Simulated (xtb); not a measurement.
Frequency calculation of C₂H₅BrClSi (part 1 of 2)

- system: C₂H₅BrClSi, multiplicity 2, SMILES Cl[CH]C[SiH2]Br
- method: GFN2-xTB (xtb 6.7.1)

The geometry was optimised with GFN2-xTB.

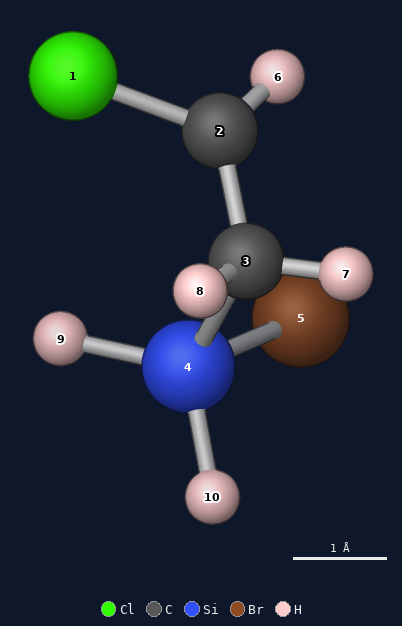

Fig. 1: The structure as given in the input (ball-and-stick view, seen at an oblique angle; atoms are numbered from 1 in the order of the input).

Input file (struc.tmol)
```
$coord
     -3.565100614935     -3.394099297918     -0.494295662418  cl
     -1.243704351661     -2.173449604977      1.376911146186  c
      1.067298417927     -1.214867130999      0.203051072091  c
      0.525759602393      2.084462401768     -1.253549824771  si
     -0.299767255149      4.664562171504      1.936761407868  br
     -1.838117704162     -1.575313492011      3.226140439961  h
      2.558878145356     -1.089162549189      1.620666919002  h
      1.701263738217     -2.468076805067     -1.303665361596  h
     -1.701471608091      2.097482614767     -2.855905297624  h
      2.794961630105      3.068461692122     -2.456114838699  h
$end
```

File .CHRG
```
0
```

File .UHF
```
1
```

File input.inp
```
$symmetry
   desy=0.0001
$end
```

Hardware: 1 thread of Intel Xeon @ 2.50GHz (Skylake/Cascade Lake), 189 GiB of memory available, shared host.

Run as:
```bash
xtb struc.tmol --hess --gfn 2 -I input.inp > out.txt
```

The program's output
```
* xtb version 6.7.1
   ID    Z sym.   atoms
    1   17 cl     1
    2    6 c      2, 3
    3   14 si     4
    4   35 br     5
    5    1 h      6-10

           -------------------------------------------------
          |                Calculation Setup                |
           -------------------------------------------------

          program call               : xtb struc.tmol --hess --gfn 2 -I input.inp
          coordinate file            : struc.tmol
          omp threads                :                     1

           -------------------------------------------------
          |                 G F N 2 - x T B                 |
           -------------------------------------------------

      * Hamiltonian:
        H0-scaling (s, p, d)           1.850000    2.230000    2.230000
        zeta-weighting                 0.500000
      * Dispersion:
        s8                             2.700000
        a1                             0.520000
        a2                             5.000000
        s9                             5.000000
      * Repulsion:
        kExp                           1.500000    1.000000
        rExp                           1.000000
      * Coulomb:
        alpha                          2.000000
        third order                    shell-resolved
        anisotropic                    true
        a3                             3.000000
        a5                             4.000000
        cn-shift                       1.200000
        cn-exp                         4.000000
        max-rad                        5.000000

          ...................................................
          :                      SETUP                      :
          :.................................................:
          :  # basis functions                  43          :
          :  # atomic orbitals                  40          :
          :  # shells                           18          :
          :  # electrons                        31          :
          :  max. iterations                   250          :
          :  Hamiltonian                  GFN2-xTB          :
          :  restarted?                      false          :
          :  GBSA solvation                  false          :
          :  PC potential                    false          :
          :  electronic temp.          300.0000000     K    :
          :  accuracy                    1.0000000          :
          :  -> integral cutoff          0.2500000E+02      :
          :  -> integral neglect         0.1000000E-07      :
          :  -> SCF convergence          0.1000000E-05 Eh   :
          :  -> wf. convergence          0.1000000E-03 e    :
          :  Broyden damping             0.4000000          :
          :  net charge                          0          :
          :  unpaired electrons                  1          :
          ...................................................

 iter      E             dE          RMSdq      gap      omega  full diag
   1    -17.1749338 -0.171749E+02  0.710E+00    3.53       0.0  T
   2    -17.2655010 -0.905671E-01  0.280E+00    2.17       1.0  T
   3    -17.2779405 -0.124395E-01  0.292E+00    3.14       1.0  T
   4    -17.2877729 -0.983249E-02  0.113E+00    2.57       1.0  T
   5    -17.2880709 -0.298009E-03  0.949E-01    2.90       1.0  T
   6    -17.2898168 -0.174587E-02  0.614E-01    2.71       1.0  T
   7    -17.2896485  0.168320E-03  0.649E-01    2.64       1.0  T
   8    -17.2902951 -0.646634E-03  0.311E-01    2.63       1.0  T
   9    -17.2904677 -0.172590E-03  0.102E-01    2.68       1.0  T
  10    -17.2904740 -0.624981E-05  0.347E-02    2.68       1.0  T
  11    -17.2904772 -0.326591E-05  0.172E-02    2.68       1.8  T
  12    -17.2904775 -0.230581E-06  0.132E-02    2.69       2.4  T
  13    -17.2904781 -0.587283E-06  0.386E-03    2.68       8.2  T
  14    -17.2904780  0.171315E-07  0.393E-03    2.68       8.0  T
  15    -17.2904781 -0.683437E-07  0.130E-03    2.68      24.4  T
  16    -17.2904781 -0.222105E-08  0.306E-04    2.68     103.5  T
  17    -17.2904781 -0.246807E-09  0.145E-04    2.68     218.5  T

   *** convergence criteria satisfied after 17 iterations ***

         #    Occupation            Energy/Eh            Energy/eV
      -------------------------------------------------------------
         1        2.0000           -1.0659168             -29.0051
       ...           ...                  ...                  ...
        10        2.0000           -0.4723771             -12.8540
        11        2.0000           -0.4629228             -12.5968
        12        2.0000           -0.4471425             -12.1674
        13        2.0000           -0.4324412             -11.7673
        14        2.0000           -0.4313760             -11.7383
        15        2.0000           -0.4262368             -11.5985
        16        1.0000           -0.3190810              -8.6826 (HOMO)
        17                         -0.2204939              -5.9999 (LUMO)
        18                         -0.2056768              -5.5968
        19                         -0.1854241              -5.0456
        20                         -0.1335502              -3.6341
        21                         -0.0934139              -2.5419
       ...                                ...                  ...
        40                          0.9535733              25.9481
      -------------------------------------------------------------
                  HL-Gap            0.0985870 Eh            2.6827 eV
             Fermi-level           -0.3212232 Eh           -8.7409 eV

 SCC (total)                   0 d,  0 h,  0 min,  0.048 sec
 SCC setup                      ...        0 min,  0.000 sec (  0.371%)
 Dispersion                     ...        0 min,  0.000 sec (  0.424%)
 classical contributions        ...        0 min,  0.000 sec (  0.062%)
 integral evaluation            ...        0 min,  0.016 sec ( 33.253%)
 iterations                     ...        0 min,  0.025 sec ( 52.758%)
 molecular gradient             ...        0 min,  0.006 sec ( 12.572%)
 printout                       ...        0 min,  0.000 sec (  0.507%)

         :::::::::::::::::::::::::::::::::::::::::::::::::::::
         ::                     SUMMARY                     ::
         :::::::::::::::::::::::::::::::::::::::::::::::::::::
         :: total energy             -17.173106505183 Eh    ::
         :: gradient norm              0.000061469384 Eh/a0 ::
         :: HOMO-LUMO gap              2.682689573460 eV    ::
         ::.................................................::
         :: SCC energy               -17.290467434952 Eh    ::
         :: -> isotropic ES            0.022636926790 Eh    ::
         :: -> anisotropic ES         -0.003856283453 Eh    ::
         :: -> anisotropic XC         -0.012085028051 Eh    ::
         :: -> dispersion             -0.008275639363 Eh    ::
         :: repulsion energy           0.117360929769 Eh    ::
         :: add. restraining           0.000000000000 Eh    ::
         :: total charge               0.000000000000 e     ::
         :::::::::::::::::::::::::::::::::::::::::::::::::::::

           -------------------------------------------------
          |                Numerical Hessian                |
           -------------------------------------------------
step length          :   0.00500
SCC accuracy         :   0.30000
Hessian scale factor :   1.00000
frozen atoms in %    :   0.00000    0
RMS gradient         :   0.00006
estimated CPU  time      0.02 min

writing file <hessian>.

 projected vibrational frequencies (cm⁻¹)
eigval :       -0.00    -0.00    -0.00    -0.00     0.00     0.00
eigval :       31.81    72.24   114.92   245.19   332.20   406.07
eigval :      426.49   472.58   572.56   654.70   688.54   724.30
eigval :      756.27   835.26  1083.35  1150.26  1181.82  1243.67
eigval :     1434.40  2327.51  2367.18  2970.00  2976.59  3104.48
           -------------------------------------------------
          |                Property Printout                |
           -------------------------------------------------

    * Orbital Energies and Occupations

         #    Occupation            Energy/Eh            Energy/eV
      -------------------------------------------------------------
         1        2.0000           -1.0659171             -29.0051
       ...           ...                  ...                  ...
         4        2.0000           -0.6270751             -17.0636
         5        2.0000           -0.5786933             -15.7470
         6        2.0000           -0.5347412             -14.5510
         7        2.0000           -0.5099658             -13.8769
         8        2.0000           -0.4813823             -13.0991
         9        2.0000           -0.4799121             -13.0591
        10        2.0000           -0.4723769             -12.8540
        11        2.0000           -0.4629226             -12.5968
        12        2.0000           -0.4471425             -12.1674
        13        2.0000           -0.4324411             -11.7673
        14        2.0000           -0.4313760             -11.7383
        15        2.0000           -0.4262369             -11.5985
        16        1.0000           -0.3190808              -8.6826 (HOMO)
        17                         -0.2204934              -5.9999 (LUMO)
        18                         -0.2056761              -5.5967
        19                         -0.1854235              -5.0456
        20                         -0.1335498              -3.6341
        21                         -0.0934134              -2.5419
        22                         -0.0891992              -2.4272
        23                         -0.0643563              -1.7512
        24                          0.0029479               0.0802
        25                          0.0076509               0.2082
        26                          0.0078666               0.2141
        27                          0.0184421               0.5018
       ...                                ...                  ...
        40                          0.9535738              25.9481
      -------------------------------------------------------------
                  HL-Gap            0.0985875 Eh            2.6827 eV
             Fermi-level           -0.3212230 Eh           -8.7409 eV
```
